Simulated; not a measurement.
**RbB2Ru: one candidate of a structure search**

Aim: relax a trial structure of RbB2Ru and see where it ends.

Computed with an electronic-structure code (DFT PBE, scalar-relativistic, plane waves, PAW, unless a step's input says otherwise).

## (1) The structure to begin with

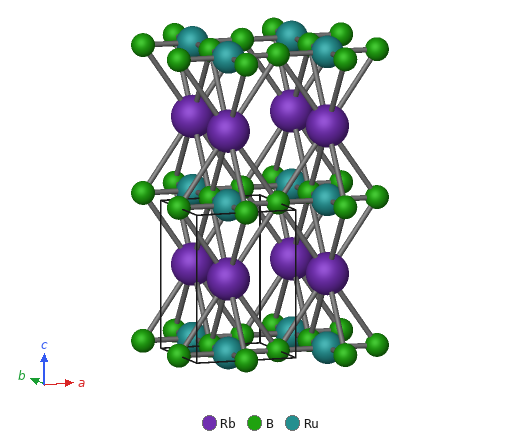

The starting structure, seen slightly off an axis (rubidium purple, boron green, ruthenium teal). 2×2×2 cells are drawn. Atoms on the faces are drawn again on the opposite ones.

Coordinates:

```
Rb B Ru
1.0
     3.86727    0.00000    0.00000
     0.00000    3.86727    0.00000
     0.00000    0.00000    5.49166
Rb B Ru
1 2 1
Direct
  0.50000 0.50000 0.50000
  0.00000 0.50000 0.00000
  0.50000 0.00000 0.00000
  0.50000 0.50000 0.00000
```

Recipe of the guess: random cell by space group and Wyckoff sites (P4/mmm, No. 123). Its size is a rough estimate.

## (2) A first look at the guess

Input file input.yaml:

```yaml
crystal:
  lattice:
    - [3.86726803, 0.0, 0.0]
    - [0.0, 3.86726803, 0.0]
    - [0.0, 0.0, 5.49165638]
  atoms:
    - { symbol: Rb, position: [0.5, 0.5, 0.5] }
    - { symbol: B, position: [0.0, 0.5, 0.0] }
    - { symbol: B, position: [0.5, 0.0, 0.0] }
    - { symbol: Ru, position: [0.5, 0.5, 0.0] }
basis:
  ecutwfc: 420
kpoints:
  mp_grid: { grid: [4, 4, 4] }
hamiltonian:
  xc: pbe
scf:
  occupations: { method: gaussian, width: 0.1 }
  lower_state_search: "off"
output:
  forces: true
  stress: true
  eigenvalues: true
```

Command:

```sh
$ dft run input.yaml --threads 1 --pin off --max-ram 2560MiB --backend cpu --events-out ev --progress --plain --runs-dir out
```

Output:

```text
[... 36 lines left out ...]
SCF 1 converged in 8 iterations: F = -9453.651377 eV  dr2 = 2.94e-8
SCF converged after 8 iterations
Free energy (F): -9453.651377 eV
Harris-Foulkes:  -9453.651377 eV  (|F-HF|=2.33e-9)
Internal energy: -9453.626999 eV  (E = F + TS)
E sigma→0 (E₀):  -9453.639188 eV
Entropy (-TS):   -0.024378 eV (-6.095 meV/atom)
Fermi energy:    7.613377 eV
--- Per-component energies (eV) ---
  E_band       = -342.843574
  E_kinetic    = 800.996398
  E_local      = -3446.264701  (includes V_loc(G=0)·N_el)
  E_nonlocal   = 546.796854
  E_hartree    = 1236.087022
  E_xc         = -384.217286
  E_vxc        = -450.856058  (∫ρ·V_xc dr)
  E_paw        = -6237.094626  (= ΣΔE_a)
  E_vpaw       = -265.696312  (= ΣTr[D̂ρ^β])
  E_aug_tail   = -0.000204  (compensation charges beyond the density's cutoff)
  E_ewald      = -1969.930456
  E_smearing   = -0.024378  (= −TS)
  E_closure    = -0.000000  (closes the sum)
  Σ components = -9453.651377   (vs F -9453.651377, Δ=0.00e0)
--- Forces (eV/Å), atoms counted from 1 ---
  atom   1  Rb    -0.00000000     0.00000000     0.00000000
  atom   2  B     -0.00000000    -0.00000000     0.00000000
  atom   3  B      0.00000000     0.00000000     0.00000000
  atom   4  Ru    -0.00000000     0.00000000     0.00000000
  max |Σ_I F_I| component: 1.16e-29 eV/Å
--- Stress (GPa, compression-positive) ---
       13.445342       0.000000       0.000000
        0.000000      13.445342       0.000000
        0.000000       0.000000      11.556871
  P = ⅓ Tr σ = 12.8159 GPa (128.159 kbar)
--- Band table (eV; the first three rows and the last of 18) ---
  k-point 0: bands = ["-64.6652", "-34.9336", "-34.9336", "-34.5823", "-19.9583", "-4.2937", "-3.8475", "-3.8475", "-0.9885", "1.0072", "5.6854", "5.8314", "5.8314", "5.8378", "6.6935", "7.6221", "7.6221", "9.2776", "9.9939", "11.3023"]
  k-point 1: bands = ["-64.6652", "-34.9336", "-34.9336", "-34.5828", "-19.9482", "-4.4849", "-3.8552", "-3.8552", "-0.8422", "1.0151", "5.5388", "5.8398", "5.9585", "5.9585", "6.9716", "7.5460", "7.5460", "9.4861", "9.9728", "12.1832"]
  k-point 2: bands = ["-64.6652", "-34.9336", "-34.9336", "-34.5833", "-19.9380", "-4.6588", "-3.8629", "-3.8629", "-0.7117", "1.0229", "5.3086", "5.8417", "6.1037", "6.1037", "7.4519", "7.4519", "7.5196", "9.1785", "10.6184", "12.3114"]
  k-point 17: bands = ["-64.6661", "-34.9266", "-34.9266", "-34.5802", "-19.8584", "-4.4069", "-4.3562", "-4.3562", "2.5172", "2.6421", "3.0285", "3.0285", "3.2998", "4.4572", "4.4572", "8.5952", "9.8926", "11.0100", "12.0656", "12.0656"]
```

Wall time 1.8 s (1 thread of Arm Neoverse V2, shared host); peak memory 0.33 GiB.

Read-out: pressure 12.8 GPa, largest force 0.00 eV/Å, gap on this mesh none (metal). A cheap, loose relaxation comes first.

## (3) Rough relaxation on the coarse mesh

input.yaml: that of step 2 with these lines changed.

```diff
@@ -23 +23,6 @@
   eigenvalues: true
+relax:
+  adjacent_minimum: "off"
+  f_tol: 0.04
+  max_steps: 70
+  cell: { stress_tol: 0.4 }
```

Command:

```sh
$ dft run input.yaml --threads 1 --pin off --max-ram 2560MiB --backend cpu --events-out ev --progress --plain --runs-dir out
```

Output:

```text
Warning: RAYON_NUM_THREADS=1 ignored (pool sized by the plan → 1); use --threads N
Engine: dft, aarch64-unknown-linux-gnu
Pseudopotentials: kind: paw
Pseudopotential: Rb, paw, valence charge 9, recommended cutoff 420 eV (normal), Rb.paw
Pseudopotential: B, paw, valence charge 3, recommended cutoff 420 eV (normal), B.paw
Pseudopotential: Ru, paw, valence charge 16, recommended cutoff 420 eV (normal), Ru.paw
Functional definition: PBE
  parameter kappa = 0.804
  parameter beta = 0.06672455060314922
  exchange = pbe_x(kappa = kappa, mu = beta*pi^2/3)
  correlation = pbe_c(beta = beta)
Crystal: 4 atoms, lattice volume = 82.132 Å³
Basis set: ecut = 420 eV, 1627 PW (Γ), exchange–correlation on 54×54×80 points (8 copies of the dense FFT grid, shifted against one another)
Bands: 20, of which v1, the nominal top of the filled ones, is band 16 counted from 1 (15 counted from 0)
Symmetry: 16 space group operations
Space group: P4/mmm (ITA 123), of the structure as read, at distance tolerance 4.3e-5 Å
k-points: 18 of 64
Non-local potential: Rb, projectors of the file, l = 0: 3, l = 1: 2, l = 2: 2
Non-local potential: B, projectors of the file, l = 0: 2, l = 1: 2, l = 2: 1
Non-local potential: Ru, projectors of the file, l = 0: 3, l = 1: 2, l = 2: 2, l = 3: 1
PAW form: soft (Blöchl's): semilocal exchange-correlation on the pseudo side does not see the compensation charge
PAW one-centre angular grid: Rb, 110 points (default); XC on 64 Gauss nodes
PAW one-centre angular grid: B, 110 points (default); XC on 64 Gauss nodes
PAW one-centre angular grid: Ru, 590 points (default); XC on 64 Gauss nodes
Initial density: superposition of atomic densities (neutral atoms: chi_scale 0, normalization atom), corrected by the library's trained network
Initial wavefunctions: pseudopotential atomic-orbital guess
Functional: x = pbe(κ = 0.804, μ = 0.2195149727645171), c = pbe(β = 0.06672455060314922)
SCF iter   1: F=—  HF=-9453.660132 eV  |F-HF|=—  |Δ(HF+E_count)|=         —  Δρ=7.32e-3  dr2=5.06e-2  ethr=1.77e-3  ⟨swp⟩=6.1  Hψ=1833  notcnv=0
preconditioner: auto → LDOS  [metal: Δε(μ)=0.062 eV  Ē_g=8.593 eV  σ=0.100 eV  W_gap=0.33  n_scr=20 (ndim 8)  ℏωp=18.8 eV  f_vac=0.115  D(μ)=5.01/eV (n_scr^D=48)  β→1.0]
SCF iter   2: F=—  HF=-9453.649609 eV  |F-HF|=—  |Δ(HF+E_count)|=   1.05e-2  Δρ=4.19e-3  dr2=1.04e-2  ethr=1.63e-4  ⟨swp⟩=2.6  Hψ=793  notcnv=0  defer=4
SCF iter   3: F=—  HF=-9453.652151 eV  |F-HF|=—  |Δ(HF+E_count)|=   2.54e-3  Δρ=1.89e-3  dr2=5.36e-3  ethr=3.36e-5  ⟨swp⟩=2.0  Hψ=652  notcnv=0  defer=4
SCF iter   4: F=—  HF=-9453.651712 eV  |F-HF|=—  |Δ(HF+E_count)|=   4.39e-4  Δρ=1.02e-3  dr2=1.62e-3  ethr=1.73e-5  ⟨swp⟩=1.7  Hψ=404  notcnv=0  defer=4
SCF iter   5: F=—  HF=-9453.651450 eV  |F-HF|=—  |Δ(HF+E_count)|=   2.62e-4  Δρ=4.36e-4  dr2=2.50e-4  ethr=5.22e-6  ⟨swp⟩=2.6  Hψ=542  notcnv=0  defer=4
SCF iter   6: F=—  HF=-9453.651401 eV  |F-HF|=—  |Δ(HF+E_count)|=   4.94e-5  Δρ=9.32e-5  dr2=9.13e-6  ethr=8.08e-7  ⟨swp⟩=2.1  Hψ=496  notcnv=0  defer=4
SCF iter   7: F=—  HF=-9453.651377 eV  |F-HF|=—  |Δ(HF+E_count)|=   2.40e-5  Δρ=2.59e-5  dr2=5.52e-7  ethr=2.94e-8  ⟨swp⟩=2.1  Hψ=581  notcnv=0  defer=3
SCF iter   8: F=-9453.651377 eV  HF=-9453.651377 eV  |F-HF|=2.33e-9  |Δ(HF+E_count)|=   1.36e-7  Δρ=6.76e-6  dr2=2.94e-8  ethr=3.23e-10  ⟨swp⟩=7.7  Hψ=1900  notcnv=0
SCF 1 converged in 8 iterations: F = -9453.651377 eV  dr2 = 2.94e-8
relax step   1: F+E_penalty+E_count = -9453.65137674 eV  Δ(F+E_penalty+E_count) = +0.000e0 eV  max|allowed force component| = 4.043e-30 eV/Å  Δτ_max = 0.0000 Å  P = +12.816 GPa  Ω = 82.132 Å³  (8 SCF iters, dr2 threshold 1.00e-7 eV, accepted)
Crystal: 4 atoms, lattice volume = 90.413 Å³
Basis set: ecut = 420 eV, 1803 PW (Γ), exchange–correlation on 54×54×80 points (8 copies of the dense FFT grid, shifted against one another)
Initial density: handed on by an earlier stage of this run
Initial wavefunctions: those handed on with the density
iter 1 solved again at ethr=9.08e-4 eV; its pass at ethr=3.10e-3 eV (dr2=2.81e-1 eV) is discarded
SCF iter   1: F=—  HF=-9454.125523 eV  |F-HF|=—  |Δ(HF+E_count)|=         —  Δρ=1.42e-2  dr2=2.90e-1  ethr=9.08e-4  ⟨swp⟩=1.0  Hψ=2150  notcnv=0
preconditioner: auto → LDOS  [metal: Δε(μ)=0.061 eV  Ē_g=8.350 eV  σ=0.100 eV  W_gap=0.33  n_scr=20 (ndim 8)  ℏωp=17.9 eV  f_vac=0.146  D(μ)=4.52/eV (n_scr^D=36)  β→1.0]
SCF iter   2: F=—  HF=-9454.083689 eV  |F-HF|=—  |Δ(HF+E_count)|=   4.18e-2  Δρ=5.39e-3  dr2=2.01e-2  ethr=9.08e-4  ⟨swp⟩=2.0  Hψ=554  notcnv=0
SCF iter   3: F=—  HF=-9454.088903 eV  |F-HF|=—  |Δ(HF+E_count)|=   5.21e-3  Δρ=4.06e-3  dr2=2.19e-2  ethr=6.49e-5  ⟨swp⟩=2.0  Hψ=766  notcnv=0  defer=1
SCF iter   4: F=—  HF=-9454.086358 eV  |F-HF|=—  |Δ(HF+E_count)|=   2.54e-3  Δρ=6.11e-4  dr2=4.45e-4  ethr=6.49e-5  ⟨swp⟩=2.0  Hψ=493  notcnv=0  defer=1
SCF iter   5: F=—  HF=-9454.086312 eV  |F-HF|=—  |Δ(HF+E_count)|=   4.55e-5  Δρ=2.63e-4  dr2=8.06e-5  ethr=1.43e-6  ⟨swp⟩=2.5  Hψ=581  notcnv=0  defer=1
SCF iter   6: F=—  HF=-9454.086342 eV  |F-HF|=—  |Δ(HF+E_count)|=   3.01e-5  Δρ=1.10e-4  dr2=2.20e-5  ethr=2.60e-7  ⟨swp⟩=1.8  Hψ=493  notcnv=0  defer=1
SCF iter   7: F=—  HF=-9454.086339 eV  |F-HF|=—  |Δ(HF+E_count)|=   3.42e-6  Δρ=2.33e-5  dr2=4.60e-7  ethr=7.09e-8  ⟨swp⟩=2.2  Hψ=536  notcnv=0  defer=1
SCF iter   8: F=-9454.086339 eV  HF=-9454.086339 eV  |F-HF|=8.74e-9  |Δ(HF+E_count)|=   1.78e-7  Δρ=3.62e-6  dr2=9.50e-9  ethr=1.29e-9  ⟨swp⟩=6.4  Hψ=1687  notcnv=0
SCF 2 converged in 8 iterations: F = -9454.086339 eV  dr2 = 9.50e-9
relax step   2: F+E_penalty+E_count = -9454.08633922 eV  Δ(F+E_penalty+E_count) = -4.350e-1 eV  max|allowed force component| = 1.362e-28 eV/Å  Δτ_max = 0.0000 Å  P = +5.023 GPa  Ω = 90.413 Å³  energy of the carried Pulay correction = -3.073e-3 eV  (8 SCF iters, dr2 threshold 4.00e-7 eV, accepted)
Crystal: 4 atoms, lattice volume = 97.101 Å³
Basis set: ecut = 420 eV, 1893 PW (Γ), exchange–correlation on 54×54×80 points (8 copies of the dense FFT grid, shifted against one another)
iter 1 solved again at ethr=5.69e-4 eV; its pass at ethr=3.10e-3 eV (dr2=1.76e-1 eV) is discarded
SCF iter   1: F=—  HF=-9454.236711 eV  |F-HF|=—  |Δ(HF+E_count)|=         —  Δρ=1.11e-2  dr2=1.80e-1  ethr=5.69e-4  ⟨swp⟩=1.0  Hψ=2103  notcnv=0
preconditioner: auto → LDOS  [metal: Δε(μ)=0.085 eV  Ē_g=8.145 eV  σ=0.100 eV  W_gap=0.45  n_scr=20 (ndim 8)  ℏωp=17.3 eV  f_vac=0.158  D(μ)=3.72/eV (n_scr^D=36)  β→1.0]
SCF iter   2: F=—  HF=-9454.213898 eV  |F-HF|=—  |Δ(HF+E_count)|=   2.28e-2  Δρ=6.22e-3  dr2=3.94e-2  ethr=5.69e-4  ⟨swp⟩=2.0  Hψ=555  notcnv=0
SCF iter   3: F=—  HF=-9454.214438 eV  |F-HF|=—  |Δ(HF+E_count)|=   5.40e-4  Δρ=3.29e-3  dr2=1.64e-2  ethr=1.27e-4  ⟨swp⟩=2.2  Hψ=616  notcnv=0  defer=1
SCF iter   4: F=—  HF=-9454.212836 eV  |F-HF|=—  |Δ(HF+E_count)|=   1.60e-3  Δρ=1.05e-3  dr2=1.63e-3  ethr=5.28e-5  ⟨swp⟩=1.3  Hψ=406  notcnv=0  defer=1
SCF iter   5: F=—  HF=-9454.212634 eV  |F-HF|=—  |Δ(HF+E_count)|=   2.01e-4  Δρ=1.89e-4  dr2=4.12e-5  ethr=5.25e-6  ⟨swp⟩=1.5  Hψ=471  notcnv=0  defer=1
SCF iter   6: F=—  HF=-9454.212672 eV  |F-HF|=—  |Δ(HF+E_count)|=   3.74e-5  Δρ=8.54e-5  dr2=1.41e-5  ethr=1.33e-7  ⟨swp⟩=2.2  Hψ=552  notcnv=0  defer=1
SCF iter   7: F=—  HF=-9454.212670 eV  |F-HF|=—  |Δ(HF+E_count)|=   1.19e-6  Δρ=3.71e-5  dr2=2.27e-6  ethr=4.54e-8  ⟨swp⟩=1.6  Hψ=384  notcnv=0  defer=1
SCF iter   8: F=-9454.212670 eV  HF=-9454.212670 eV  |F-HF|=1.81e-7  |Δ(HF+E_count)|=   3.34e-7  Δρ=1.47e-5  dr2=2.82e-7  ethr=1.29e-9  ⟨swp⟩=6.4  Hψ=1690  notcnv=0
SCF 3 converged in 8 iterations: F = -9454.212670 eV  dr2 = 2.82e-7
relax step   3: F+E_penalty+E_count = -9454.21266990 eV  Δ(F+E_penalty+E_count) = -1.263e-1 eV  max|allowed force component| = 5.872e-29 eV/Å  Δτ_max = 0.0000 Å  P = +0.918 GPa  Ω = 97.101 Å³  energy of the carried Pulay correction = -5.307e-3 eV  (8 SCF iters, dr2 threshold 4.00e-7 eV, accepted)
[... 12 lines left out ...]
relax step   4: F+E_penalty+E_count = -9454.22715912 eV  Δ(F+E_penalty+E_count) = -1.449e-2 eV  max|allowed force component| = 3.787e-29 eV/Å  Δτ_max = 0.0000 Å  P = -0.268 GPa  Ω = 100.883 Å³  energy of the carried Pulay correction = -6.376e-3 eV  (7 SCF iters, dr2 threshold 4.00e-7 eV, accepted)
[... 10 lines left out ...]
relax step   5: F+E_penalty+E_count = -9454.22937741 eV  Δ(F+E_penalty+E_count) = -2.218e-3 eV  max|allowed force component| = 1.923e-30 eV/Å  Δτ_max = 0.0000 Å  P = +0.006 GPa  Ω = 99.937 Å³  energy of the carried Pulay correction = -6.116e-3 eV  (6 SCF iters, dr2 threshold 4.00e-7 eV, accepted)
[... 12 lines left out ...]
relax step   6: F+E_penalty+E_count = -9454.24670954 eV  Δ(F+E_penalty+E_count) = -1.733e-2 eV  max|allowed force component| = 2.662e-30 eV/Å  Δτ_max = 0.0000 Å  P = +0.240 GPa  Ω = 99.937 Å³  stress off target by 4.89e-1 GPa  SCF on the basis re-selected at this cell (its energy is not comparable with the rows above)  (7 SCF iters)
[... 10 lines left out ...]
relax step   7: F+E_penalty+E_count = -9454.24775641 eV  Δ(F+E_penalty+E_count) = -1.047e-3 eV  max|allowed force component| = 1.923e-30 eV/Å  Δτ_max = 0.0000 Å  P = +0.047 GPa  Ω = 100.634 Å³  energy of the carried Pulay correction = -1.969e-4 eV  (5 SCF iters, dr2 threshold 4.00e-7 eV, accepted)
iter 1 solved again at ethr=2.11e-7 eV; its pass at ethr=3.10e-3 eV (dr2=6.55e-5 eV) is discarded
SCF iter   1: F=—  HF=-9454.247949 eV  |F-HF|=—  |Δ(HF+E_count)|=         —  Δρ=1.60e-5  dr2=2.16e-7  ethr=2.11e-7  ⟨swp⟩=3.4  Hψ=2887  notcnv=0
preconditioner: auto → LDOS  [metal: Δε(μ)=0.041 eV  Ē_g=8.075 eV  σ=0.100 eV  W_gap=0.22  n_scr=20 (ndim 8)  ℏωp=17.0 eV  f_vac=0.151  D(μ)=5.05/eV (n_scr^D=44)  β→1.0]
SCF iter   2: F=—  HF=-9454.247992 eV  |F-HF|=—  |Δ(HF+E_count)|=   4.30e-5  Δρ=6.37e-6  dr2=9.76e-8  ethr=6.97e-10  ⟨swp⟩=2.7  Hψ=634  notcnv=0
SCF iter   3: F=—  HF=-9454.247992 eV  |F-HF|=—  |Δ(HF+E_count)|=  9.57e-10  Δρ=5.99e-6  dr2=5.22e-8  ethr=3.15e-10  ⟨swp⟩=2.1  Hψ=494  notcnv=0
SCF iter   4: F=—  HF=-9454.247992 eV  |F-HF|=—  |Δ(HF+E_count)|=   9.85e-9  Δρ=2.81e-6  dr2=9.08e-9  ethr=1.68e-10  ⟨swp⟩=2.4  Hψ=601  notcnv=0
SCF iter   5: F=-9454.247992 eV  HF=-9454.247992 eV  |F-HF|=4.33e-10  |Δ(HF+E_count)|=   1.40e-9  Δρ=8.44e-7  dr2=1.01e-9  ethr=8.26e-12  ⟨swp⟩=3.3  Hψ=1527  notcnv=0
SCF 8 converged in 5 iterations: F = -9454.247992 eV  dr2 = 1.01e-9
relax step   8: F+E_penalty+E_count = -9454.24799156 eV  Δ(F+E_penalty+E_count) = -2.351e-4 eV  max|allowed force component| = 2.761e-29 eV/Å  Δτ_max = 0.0000 Å  P = +0.044 GPa  Ω = 100.634 Å³  stress off target by 9.99e-2 GPa  SCF on the basis re-selected at this cell (its energy is not comparable with the rows above)  (5 SCF iters)
basis re-selected at this cell: Δ(F+E_penalty+E_count) = -2.351e-4 eV, ΔP = -0.002 GPa vs the last step (what re-selecting the basis moved, of the pressure what is left beyond the Pulay correction that the steps carried, after the strain that the cell walked since its last selection, with what the two solves' SCF thresholds leave and, on support functions, any second-order correction that the steps lacked; it is no measure of the basis error at this ecutwfc). This SCF's stress stands 9.99e-2 GPa from its target on what of the cell is left free (relax.cell.stress_tol is 4.00e-1 GPa) and its largest allowed force component is 2.76e-29 eV/Å (relax.f_tol is 4.00e-2 eV/Å): within both
SCF converged after 5 iterations
Free energy (F): -9454.247992 eV
Harris-Foulkes:  -9454.247992 eV  (|F-HF|=4.33e-10)
Internal energy: -9454.222752 eV  (E = F + TS)
E sigma→0 (E₀):  -9454.235372 eV
Entropy (-TS):   -0.025240 eV (-6.310 meV/atom)
Fermi energy:    5.533452 eV
--- Per-component energies (eV) ---
  E_band       = -395.303771
  E_kinetic    = 789.836588
  E_local      = -3675.859809  (includes V_loc(G=0)·N_el)
  E_nonlocal   = 545.755438
  E_hartree    = 1327.691555
  E_xc         = -380.182432
  E_vxc        = -445.380583  (∫ρ·V_xc dr)
  E_paw        = -6236.425854  (= ΣΔE_a)
  E_vpaw       = -265.039906  (= ΣTr[D̂ρ^β])
  E_aug_tail   = -0.000173  (compensation charges beyond the density's cutoff)
  E_ewald      = -1825.038066
  E_smearing   = -0.025240  (= −TS)
  E_closure    = -0.000000  (closes the sum)
  Σ components = -9454.247992   (vs F -9454.247992, Δ=0.00e0)
--- Forces (eV/Å), atoms counted from 1 ---
  atom   1  Rb     0.00000000     0.00000000     0.00000000
  atom   2  B      0.00000000    -0.00000000     0.00000000
  atom   3  B     -0.00000000     0.00000000     0.00000000
  atom   4  Ru     0.00000000     0.00000000     0.00000000
  max |Σ_I F_I| component: 4.10e-29 eV/Å
--- Stress (GPa, compression-positive) ---
        0.016725       0.000000       0.000000
        0.000000       0.016725       0.000000
        0.000000       0.000000       0.099854
  P = ⅓ Tr σ = 0.0444 GPa (0.444 kbar)
--- Band table (eV; the first three rows and the last of 18) ---
  k-point 0: bands = ["-66.2839", "-36.5168", "-36.5168", "-36.0848", "-22.1258", "-6.1897", "-6.1278", "-6.1278", "-2.4168", "-0.4242", "4.1705", "4.3015", "4.5327", "4.5327", "4.6422", "5.6398", "5.6398", "6.9858", "8.1307", "9.2499"]
  k-point 1: bands = ["-66.2839", "-36.5168", "-36.5168", "-36.0848", "-22.1246", "-6.2376", "-6.1288", "-6.1288", "-2.3482", "-0.4217", "3.8693", "4.3020", "4.5755", "4.5755", "4.8952", "5.6085", "5.6085", "7.4585", "7.8268", "9.8003"]
  k-point 2: bands = ["-66.2839", "-36.5168", "-36.5168", "-36.0848", "-22.1234", "-6.2841", "-6.1298", "-6.1298", "-2.2806", "-0.4192", "3.6501", "4.3025", "4.6215", "4.6215", "5.1208", "5.5740", "5.5740", "7.6280", "7.9478", "10.0134"]
  k-point 17: bands = ["-66.2844", "-36.5133", "-36.5133", "-36.0832", "-22.0734", "-6.4735", "-6.4735", "-6.1442", "1.1270", "1.1270", "1.3399", "1.3693", "1.7716", "3.0700", "3.0700", "5.8661", "8.0021", "8.8266", "9.4456", "9.7730"]
--- Relaxed structure (6 steps of the walk, 6 accepted, 2 SCFs on fresh bases) ---
  F+E_penalty+E_count = -9454.24799156 eV   max|allowed force component| = 2.761e-29 eV/Å   (the final SCF, on the basis selected at the relaxed cell)
  cell:  # Å, volume = 100.6338 Å³
    - [4.023515022873314, 1.6063693213012901e-35, 0.0]
    - [1.6063693213012901e-35, 4.023515022873314, 0.0]
    - [0.0, 0.0, 6.2163073999462615]
  atoms:
    - { symbol: Rb, position: [0.5, 0.5, 0.5] }
    - { symbol: B, position: [2.50462946339296e-35, 0.5, 0.0] }
    - { symbol: B, position: [0.5, 1.4103738725902108e-36, 0.0] }
    - { symbol: Ru, position: [0.5, 0.5, 0.0] }
```

Wall time 16 s (1 thread of Arm Neoverse V2, shared host); peak memory 0.37 GiB.

Relaxation path:

| step | E - E(step 1) (eV/cell) | largest force component (eV/Å) | pressure (GPa) | volume (Å³) |
| --- | --- | --- | --- | --- |
| 1 | 0.0000 | 0.0000 | 12.82 | 82.13 |
| 2 | -0.4350 | 0.0000 | 5.02 | 90.41 |
| 3 | -0.5613 | 0.0000 | 0.92 | 97.10 |
| 4 | -0.5758 | 0.0000 | -0.27 | 100.88 |
| 5 | -0.5780 | 0.0000 | 0.01 | 99.94 |
| 6 | -0.5953 | 0.0000 | 0.24 | 99.94 |
| 7 | -0.5964 | 0.0000 | 0.05 | 100.63 |
| 8 | -0.5966 | 0.0000 | 0.04 | 100.63 |

Step 1 is the start. Steps 6, 8 each repeat the geometry before them on a plane-wave basis chosen anew, so the energy can jump there without any move.

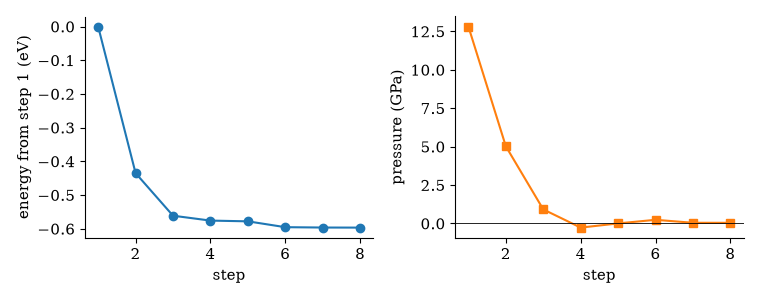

Energy and pressure along the relaxation.

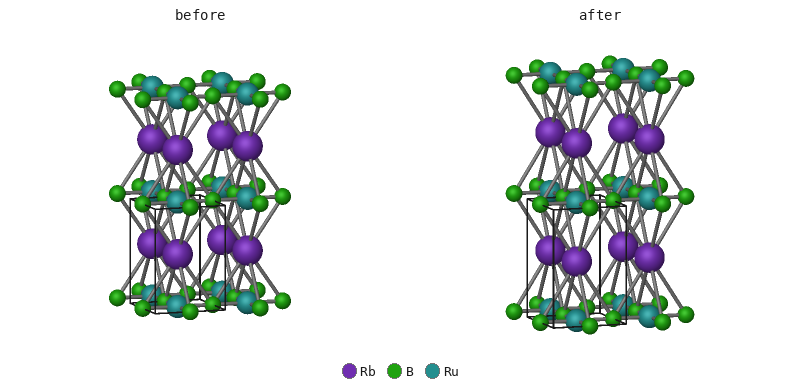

The structure before (left) and after (right) the relaxation, drawn at the same scale.

|  | before | after | change |
| --- | --- | --- | --- |
| a (Å) | 3.867 | 4.024 | +4.0 % |
| b (Å) | 3.867 | 4.024 | +4.0 % |
| c (Å) | 5.492 | 6.216 | +13.2 % |
| volume (Å³/atom) | 20.53 | 25.16 | +22.5 % |
| shortest distance (Å) | 1.934 | 2.012 | +4.0 % |
| space group (0.01 Å) | P4/mmm | P4/mmm | same |

Forces and stress were held to the start's 16 operations: a distortion of lower symmetry was not tested.

(Continued in part 2 of 2.)
